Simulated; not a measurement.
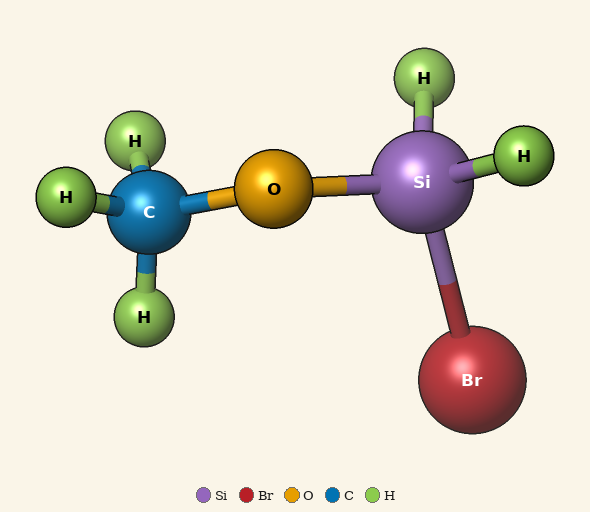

Source: calculation with the program.

### Give the formula.

CH5BrOSi, 9 atoms: 1 carbon, 5 hydrogen, 1 bromine, 1 oxygen and 1 silicon.

### Give the symmetry (Schoenflies symbol).

C1.

### Count the bonded pairs by element.

3 C–H, 2 Si–H, 1 Br–Si, 1 C–O, 1 O–Si. Sticks follow a distance rule.

Time and hardware: the PBE0-D4/def2-TZVP run behind this (9 atoms in its input) needed 64 s on 4 threads of Arm Neoverse V1. The host was shared with other jobs. The program was a development build.
